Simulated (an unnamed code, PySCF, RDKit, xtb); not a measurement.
# Which structure has the formula CH4BSi?, part 2 of 2

Task: start from the formula CH4BSi (odd number of electrons), draw up candidate structures, narrow them down in stages, and characterise the one that lies lowest at 200 K.

xtb, the unnamed code and PySCF; isolated molecules.

### Step 12. c744a at CCSD(T)/def2-SVP

Input file input.yaml:

```yaml
crystal:
  periodic: [false, false, false]
  atoms:
    - symbol: C
      position_ang: [-1.019901, -0.315222, -1.936619]
    - symbol: B
      position_ang: [-1.846243, 0.744677, -1.235968]
    - symbol: Si
      position_ang: [-1.231465, -1.892996, -1.234023]
    - symbol: H
      position_ang: [-2.553097, 0.484404, -0.302334]
    - symbol: H
      position_ang: [-1.803723, 1.884558, -1.614616]
    - symbol: H
      position_ang: [-0.366990, -0.124625, -2.783528]
    - symbol: H
      position_ang: [-2.165043, -2.023778, -0.063306]
basis:
  gaussian: {orbitals: def2-SVP}
magnetization: {spin_polarized: true, initial_magnetization: 1}
correlation: {method: ccsd_t, frozen_orbitals: {B: 1, C: 1, H: 0, Si: 5}}
scf: {omitted_lower_state_checks: [cluster_reference]}
```

Launch:

```
$ dft run input.yaml --threads 1 --pin off --max-ram 2610MiB --events-out events.jsonl --progress --plain --runs-dir runs
```

What it wrote, cut to the lines that bear on the results:

```text
Warning: RAYON_NUM_THREADS=1 ignored (pool sized by the plan → 1); use --threads N
Functional definition: HF
  name "HF"
[...]
665 factors; integrals over basis functions are off by at most 1.1e-3 eV
[...]
mean field -9621.21438153 eV, -353.5731070278 hartree, gradient 3.7e-6 eV, S^2 0.978922; 6 other end points of the search recorded, 0 dependent functions left out
7 core orbitals not correlated: weight in the atoms' cores, before any rotation towards them, 1.000 or more for the frozen orbitals, at most 0.000 for the correlated occupied ones
reference -9621.21438153 eV, -353.5731070278 hartree; 8, 7 occupied and 51, 52 virtual orbitals, 665 factors
second order -7.85693391 eV of doubles, -0.00000000 eV of singles
cycle   1  -8.57948372 eV  change   -7.2e-1 eV  update   9.8e-2
[...]
cycle  14  -9.12436908 eV  change    3.6e-6 eV  update   4.3e-6
perturbative correction -0.36175426 eV, -0.0132942239 hartree
Total energy: -9630.70050487 eV, -353.9217156308 hartree
Checks for a lower state left out: cluster_reference
```

Wall time 5.1 s (1 thread of Arm Neoverse V2, shared host).

### Step 13. Free energies and the winner

Energies in kcal/mol from c913; G adds the thermal terms to the CCSD(T)/def2-SVP energy.

```
label               SMILES     spin  B3LYP/6-31G*  HF/def2-SVP  MP2/def2-SVP  CCSD(T)/def2-SVP    G  share at equilibrium     T1
 c913  [CH3][B]1[H][Si]1 ‡  doublet           0.0          0.0           0.0               0.0  0.0               100.0 %  0.019
 c583            B=C[SiH2]  doublet           9.9          6.1           8.8              11.8  8.5               < 0.1 %  0.020
c744a             BC=[SiH]  doublet           9.0          6.9          13.2              11.6  9.5               < 0.1 %  0.046
```

‡ marks the bonded skeleton alone, with all bonds drawn single: no Lewis structure was assigned that passes a check against the bond lengths.

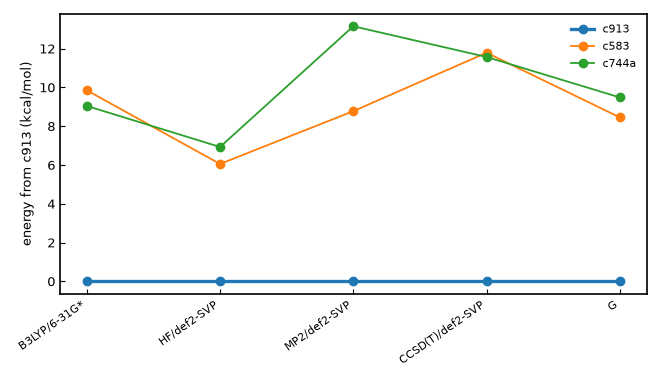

The finalists at each level, measured from c913.

Lowest found: c913, `[CH3][B]1[H][Si]1` ‡, a doublet of point group Cs. Bond lengths: C1–B2 1.554 Å, B2–Si3 1.866 Å, C1–H4 1.099 Å, C1–H5 1.095 Å, B2–H6 1.331 Å, C1–H7 1.099 Å. Angles: C1–B2–Si3 175.8°, C1–B2–H6 118.1°, Si3–B2–H6 66.1°, B2–C1–H4 111.1°, B2–C1–H5 112.1°, B2–C1–H7 111.1°, H4–C1–H5 107.9°, H4–C1–H7 106.5°, H5–C1–H7 107.9°.

```xyz
7

C    -0.8156   -0.9815   -0.8884
B     0.6157   -0.5486   -0.4654
Si    2.3443    0.0368   -0.0771
H    -0.9053   -2.0768   -0.9149
H    -1.0873   -0.5968   -1.8772
H     1.0669   -0.9503    0.7205
H    -1.5655   -0.6246   -0.1683
```

‡ marks the bonded skeleton alone, with all bonds drawn single: no Lewis structure was assigned that passes a check against the bond lengths.

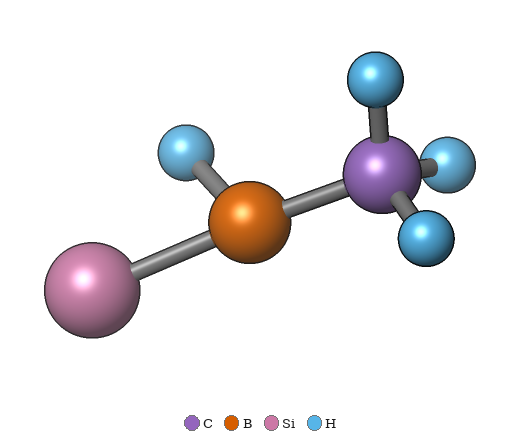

The lowest structure found, seen from a chosen angle (carbon purple, boron orange, silicon pink, hydrogen blue).

### Step 14. Density, orbitals and dipole (PBE0/def2-TZVPD)

Input file input.yaml:

```yaml
crystal:
  periodic: [false, false, false]
  atoms:
    - {symbol: C, position_ang: [-0.815565, -0.981526, -0.888364]}
    - {symbol: B, position_ang: [0.615726, -0.548631, -0.465384]}
    - {symbol: Si, position_ang: [2.344255, 0.036751, -0.077073]}
    - {symbol: H, position_ang: [-0.905252, -2.076782, -0.914918]}
    - {symbol: H, position_ang: [-1.087301, -0.596833, -1.877182]}
    - {symbol: H, position_ang: [1.066916, -0.950253, 0.720513]}
    - {symbol: H, position_ang: [-1.565480, -0.624586, -0.168293]}
basis:
  gaussian: {orbitals: def2-TZVPD}
magnetization: {spin_polarized: true, initial_magnetization: 1}
hamiltonian: {xc: pbe0}
output: {forces: true, orbitals: {seedname: orbitals}}
```

Launch:

```
$ dft run input.yaml --threads 1 --pin off --max-ram 2610MiB --events-out events.jsonl --progress --plain --runs-dir runs
```

What it wrote, cut to the lines that bear on the results:

```text
Warning: RAYON_NUM_THREADS=1 ignored (pool sized by the plan → 1); use --threads N
Functional definition: PBE0
  name "PBE0"
[...]
839 factors; their error is unknown
[...]
mean field -9648.64036647 eV, -354.5809933844 hartree, gradient 6.8e-5 eV, S^2 0.755742; 2 other end points of the search recorded, 0 dependent functions left out
[...]
reference -9648.64039919 eV, -354.5809945870 hartree; 15, 14 occupied and 138, 139 virtual orbitals, 839 factors
[...]
Atom 2 at     2.344255     0.036751    -0.077073 Å, force    -0.322850    -0.168821     0.043785 eV/Å
Atom 3 at    -0.905252    -2.076782    -0.914918 Å, force     0.020522     0.117445     0.015293 eV/Å
Atom 4 at    -1.087301    -0.596833    -1.877182 Å, force     0.049677    -0.030722     0.103765 eV/Å
Atom 5 at     1.066916    -0.950253     0.720513 Å, force     0.161667     0.064605     0.016633 eV/Å
Atom 6 at    -1.565480    -0.624586    -0.168293 Å, force     0.092116    -0.040087    -0.065935 eV/Å
Dipole moment:    -0.253678    -0.071312    -0.085714 e Å
```

Wall time 7.2 s (1 thread of Arm Neoverse V2, shared host).

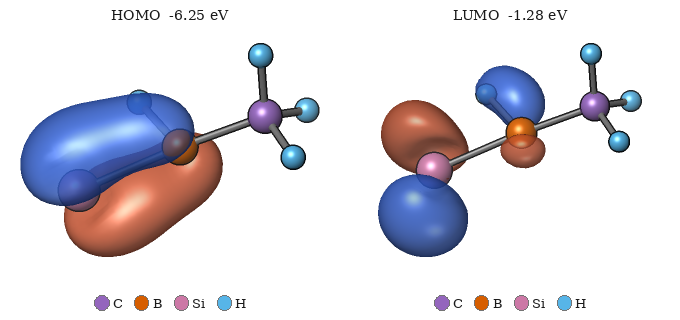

Frontier orbitals of this run (spin up), surfaces at ±0.2 Å^-3/2.

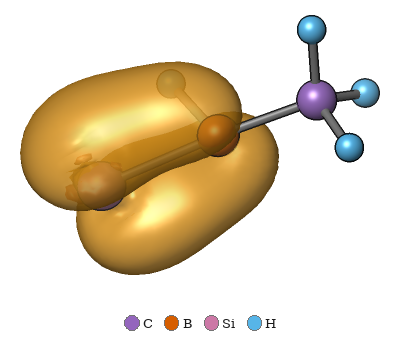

Spin density, surfaces at ±0.03 e/Å³.

### Step 15. Frequencies after a tight-binding relaxation (GFN2-xTB)

Input file start.xyz:

```xyz
7
c913
C     -0.815565    -0.981526    -0.888364
B      0.615726    -0.548631    -0.465384
Si     2.344255     0.036751    -0.077073
H     -0.905252    -2.076782    -0.914918
H     -1.087301    -0.596833    -1.877182
H      1.066916    -0.950253     0.720513
H     -1.565480    -0.624586    -0.168293
```

Launch:

```
$ xtb start.xyz --gfn 2 --ohess tight --uhf 1
```

What it wrote, cut to the lines that bear on the results:

```text
[...]
         ::                     SUMMARY                     ::
         :::::::::::::::::::::::::::::::::::::::::::::::::::::
         :: total energy              -7.023073425368 Eh    ::
         :: gradient norm              0.000167883019 Eh/a0 ::
         :: HOMO-LUMO gap              1.106305459186 eV    ::
         ::.................................................::
         :: SCC energy                -7.106194245861 Eh    ::
         :: -> isotropic ES            0.019253001907 Eh    ::
         :: -> anisotropic ES          0.000821313274 Eh    ::
         :: -> anisotropic XC         -0.009972488813 Eh    ::
         :: -> dispersion             -0.003259917699 Eh    ::
         :: repulsion energy           0.083120820493 Eh    ::
         :: add. restraining           0.000000000000 Eh    ::
         :: total charge               0.000000000000 e     ::
         :::::::::::::::::::::::::::::::::::::::::::::::::::::
[...]
          | TOTAL ENERGY               -7.023073425355 Eh   |
          | TOTAL ENTHALPY             -6.969549657787 Eh   |
          | TOTAL FREE ENERGY          -7.002188868235 Eh   |
          | GRADIENT NORM               0.000167873183 Eh/α |
[...]
```

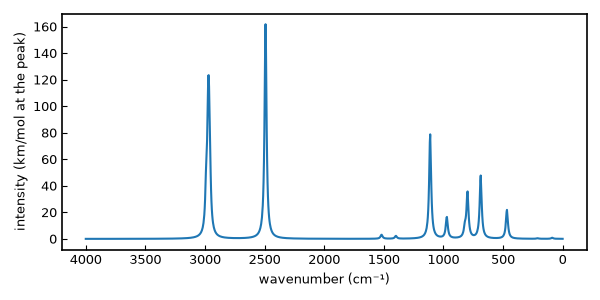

Harmonic infrared spectrum, unscaled, lines broadened by 10 cm⁻¹.

### Step 16. Electronic excitations (TD-B3LYP/def2-SVPD)

Input file input.py:

```python
# CB[Si]
from pyscf import gto, dft, tdscf

system = gto.M(
    atom=[
    ('C', (-0.815565, -0.981526, -0.888364)),
    ('B', (0.615726, -0.548631, -0.465384)),
    ('Si', (2.344255, 0.036751, -0.077073)),
    ('H', (-0.905252, -2.076782, -0.914918)),
    ('H', (-1.087301, -0.596833, -1.877182)),
    ('H', (1.066916, -0.950253, 0.720513)),
    ('H', (-1.565480, -0.624586, -0.168293)),
],
    basis='def2-svpd',
    spin=1,
    verbose=3,
    max_memory=1860,
)

ks = dft.UKS(system, xc='b3lyp')
ks = ks.density_fit(auxbasis='def2-universal-jkfit')
ks.max_cycle = 100
ks.grids.level = 2
ks.kernel()
if not ks.converged:
    ks = ks.newton().run(ks.mo_coeff, ks.mo_occ)

energy = ks.e_tot
print('E(%s) = %.9f' % ('B3LYP', energy))

td = tdscf.TDA(ks)
td.nstates = 5
td.kernel()
td.analyze()
roots = td.e * 27.211386
osc = td.oscillator_strength()
print('state   eV      nm      f')
for i, (w, f) in enumerate(zip(roots, osc), 1):
    print('%3d %9.4f %8.1f %9.5f' % (i, w, 1239.842 / w, f))
```

Launch:

```
$ OMP_NUM_THREADS=1 python input.py
```

What it wrote:

```text
WARN: HOMO -0.19798051473897 >= LUMO -0.197980514738973

converged SCF energy = -354.650461322148  <S^2> = 0.75333046  2S+1 = 2.0033277
E(B3LYP) = -354.650461322
Excitation energies (eV)
[1.37704426 3.03240098 3.16162859 3.64597181 3.79786034]

** Excitation energies and oscillator strengths **
state   eV      nm      f
  1    1.3770    900.4   0.00069
  2    3.0324    408.9   0.00013
  3    3.1616    392.2   0.00038
  4    3.6460    340.1   0.00283
  5    3.7979    326.5   0.03878
```

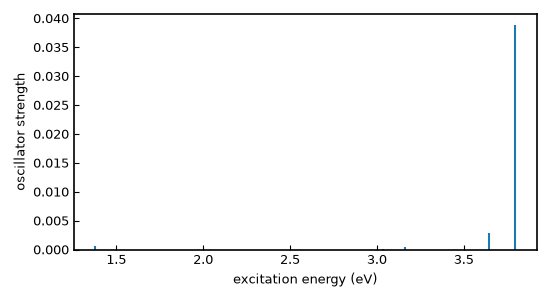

Vertical excitations as sticks.

The roots found:

```
excited state  energy (eV)  strength
            1        1.377    0.0007
            2        3.032    0.0001
            3        3.162    0.0004
            4        3.646    0.0028
            5        3.798    0.0388
```

### Step 17. The cation at the same geometry (PBE0/def2-TZVPD)

Input file input.yaml:

```yaml
crystal:
  periodic: [false, false, false]
  atoms:
    - symbol: C
      position_ang: [-0.815565, -0.981526, -0.888364]
    - symbol: B
      position_ang: [0.615726, -0.548631, -0.465384]
    - symbol: Si
      position_ang: [2.344255, 0.036751, -0.077073]
    - symbol: H
      position_ang: [-0.905252, -2.076782, -0.914918]
    - symbol: H
      position_ang: [-1.087301, -0.596833, -1.877182]
    - symbol: H
      position_ang: [1.066916, -0.950253, 0.720513]
    - symbol: H
      position_ang: [-1.565480, -0.624586, -0.168293]
basis:
  gaussian:
    orbitals: def2-TZVPD
total_charge: 1
hamiltonian:
  xc: pbe0
```

Launch:

```
$ dft run input.yaml --threads 1 --pin off --max-ram 2610MiB --events-out events.jsonl --progress --plain --runs-dir runs
```

What it wrote, cut to the lines that bear on the results:

```text
Warning: RAYON_NUM_THREADS=1 ignored (pool sized by the plan → 1); use --threads N
[... 2 set-up lines as earlier in the session ...]
[...]
839 factors; their error is unknown
[...]
mean field -9640.27474665 eV, -354.2735625264 hartree, gradient 6.3e-5 eV, S^2 0.000000; 0 other end points of the search recorded, 0 dependent functions left out
reference -9640.27477564 eV, -354.2735635917 hartree; 14, 14 occupied and 139, 139 virtual orbitals, 839 factors
Total energy: -9640.27477564 eV, -354.2735635917 hartree
```

Wall time 2.9 s (1 thread of Arm Neoverse V2, shared host).

Difference from the parent: 8.37 eV. Only this spin of the product was run; a higher spin can lie lower.

### Step 18. The anion at the same geometry (PBE0/def2-TZVPD)

Changes to input.yaml since step 17:

```diff
@@ -20,4 +20,6 @@
     orbitals: def2-TZVPD
-total_charge: 1
+total_charge: -1
 hamiltonian:
   xc: pbe0
+scf:
+  lower_state_search: off
```

Launch:

```
$ dft run input.yaml --threads 1 --pin off --max-ram 2610MiB --events-out events.jsonl --progress --plain --runs-dir runs
```

What it wrote, cut to the lines that bear on the results:

```text
Warning: RAYON_NUM_THREADS=1 ignored (pool sized by the plan → 1); use --threads N
[... 2 set-up lines as earlier in the session ...]
[...]
839 factors; their error is unknown
[...]
mean field -9649.98488458 eV, -354.6304035138 hartree, gradient 2.6e-6 eV, S^2 0.000000; 0 other end points of the search recorded, 0 dependent functions left out
reference -9649.98491876 eV, -354.6304047697 hartree; 15, 15 occupied and 138, 138 virtual orbitals, 839 factors
Total energy: -9649.98491876 eV, -354.6304047697 hartree
Checks for a lower state left out: stability, starts, cluster_reference, orbital_swaps, neighbouring_geometries, increment
```

Wall time 1.9 s (1 thread of Arm Neoverse V2, shared host).

Parent less the species with the added electron: 1.34 eV.

### Step 19. The quartet at the same geometry (PBE0/def2-TZVPD)

Input file input.yaml:

```yaml
crystal:
  periodic: [false, false, false]
  atoms:
    - {symbol: C, position_ang: [-0.815565, -0.981526, -0.888364]}
    - {symbol: B, position_ang: [0.615726, -0.548631, -0.465384]}
    - {symbol: Si, position_ang: [2.344255, 0.036751, -0.077073]}
    - {symbol: H, position_ang: [-0.905252, -2.076782, -0.914918]}
    - {symbol: H, position_ang: [-1.087301, -0.596833, -1.877182]}
    - {symbol: H, position_ang: [1.066916, -0.950253, 0.720513]}
    - {symbol: H, position_ang: [-1.565480, -0.624586, -0.168293]}
basis:
  gaussian: {orbitals: def2-TZVPD}
magnetization: {spin_polarized: true, initial_magnetization: 3}
hamiltonian: {xc: pbe0}
```

Launch:

```
$ dft run input.yaml --threads 1 --pin off --max-ram 2610MiB --events-out events.jsonl --progress --plain --runs-dir runs
```

What it wrote, cut to the lines that bear on the results:

```text
Warning: RAYON_NUM_THREADS=1 ignored (pool sized by the plan → 1); use --threads N
[... 2 set-up lines as earlier in the session ...]
[...]
839 factors; their error is unknown
[...]
mean field -9645.76748013 eV, -354.4754167587 hartree, gradient 2.6e-5 eV, S^2 3.755184; 2 other end points of the search recorded, 0 dependent functions left out
reference -9645.76751617 eV, -354.4754180832 hartree; 16, 13 occupied and 137, 140 virtual orbitals, 839 factors
Total energy: -9645.76751617 eV, -354.4754180832 hartree
```

Run time: 7.5 s. Hardware: 1 thread of Arm Neoverse V2, shared host.

It lies 2.87 eV above the doublet.

### Step 20. Stability of the SCF solution (PBE0/def2-SVP)

Input file run.py:

```python
from pyscf import gto, dft

mol = gto.M(
    atom=[
    ('C', (-0.815565, -0.981526, -0.888364)),
    ('B', (0.615726, -0.548631, -0.465384)),
    ('Si', (2.344255, 0.036751, -0.077073)),
    ('H', (-0.905252, -2.076782, -0.914918)),
    ('H', (-1.087301, -0.596833, -1.877182)),
    ('H', (1.066916, -0.950253, 0.720513)),
    ('H', (-1.565480, -0.624586, -0.168293)),
],
    charge=0,
    spin=1,
    max_memory=1860,
    basis='def2-svp',
    verbose=3,
)

mf = dft.UKS(mol, xc='pbe0')
mf = mf.density_fit(auxbasis='def2-universal-jkfit')
mf.grids.level = 3
mf.max_cycle = 100
mf.kernel()
if not mf.converged:
    mf = mf.newton().run(mf.mo_coeff, mf.mo_occ)

etot = mf.e_tot
print(f'total energy: {etot:.8f} hartree')
mo_i, mo_e, stable_i, stable_e = mf.stability(internal=True, external=True, return_status=True)
print('stable: internal', stable_i, 'external', stable_e)
```

Launch:

```
$ OMP_NUM_THREADS=1 python run.py
```

What it wrote:

```text
WARN: HOMO -0.198682713169008 >= LUMO -0.198682713169007

converged SCF energy = -354.412513118188  <S^2> = 0.75452194  2S+1 = 2.0045168
total energy: -354.41251312 hartree
<class 'pyscf.df.df_jk.DFUKS'> wavefunction is stable in the internal stability analysis
<class 'pyscf.df.df_jk.DFUKS'> wavefunction is stable in the real -> complex stability analysis
<class 'pyscf.df.df_jk.DFUKS'> wavefunction has an UHF/UKS -> GHF/GKS instability
stable: internal True external False
```

The stability test raises a flag; for an open shell a flag towards a general spinor solution can be the free rotation of the spin.

### Step 21. Outcome

The summary covers parts 1 to 2.

| quantity | value |
| --- | --- |
| lowest structure found | [CH3][B]1[H][Si]1 ‡, doublet, Cs |
| next finalist | B=C[SiH2], doublet, 8.5 kcal/mol higher in G |
| share at equilibrium, among the finalists | 100.0 % |
| funnel | 66 starts, 24 minima at GFN2-xTB, 14 screening runs, 1 rescued, 6 relaxed, 3 ranked |
| harmonic wavenumbers, lowest and highest (B3LYP/6-31G*) | 147 and 3117 cm⁻¹ |
| rotational constants, same geometry | 3.562, 0.1344, 0.1327 cm⁻¹ |
| dipole moment (PBE0/def2-TZVPD) | 1.33 D |
| HOMO energy (highest over α and β) (PBE0/def2-TZVPD) | -6.25 eV |
| LUMO energy (lowest over α and β) (PBE0/def2-TZVPD) | -3.11 eV |
| lowest excitation (TD-B3LYP/def2-SVPD) | 1.38 eV (f = 0.001) |
| strongest of the states computed, same level | 3.80 eV (f = 0.039) |
| vertical ionisation energy (to the singlet cation) | 8.37 eV |
| vertical electron affinity | 1.34 eV |
| vertical quartet less doublet | +2.87 eV |

In words: The lowest structure found is `[CH3][B]1[H][Si]1` ‡. It came from a random start; the drawn patterns missed it. The margin of 8.5 kcal/mol over the next finalist is beyond the usual error of the last level; it says nothing of structures that weren't ranked. B3LYP/6-31G*, HF/def2-SVP and MP2/def2-SVP already put its bonding pattern lowest among the structures in one piece. A large T1 diagnostic among the finalists warns that one reference determinant may not suffice. It concerns: the finalist BC=[SiH] (doublet). The stability test raises a flag; for an open shell a flag towards a general spinor solution can be the free rotation of the spin. The search is not exhaustive (a finite list of starts, one conformer a finalist), so a lower isomer can't be ruled out. Patterns outside the rules of the enumeration were met only by chance.

‡ marks the bonded skeleton alone, with all bonds drawn single: no Lewis structure was assigned that passes a check against the bond lengths.
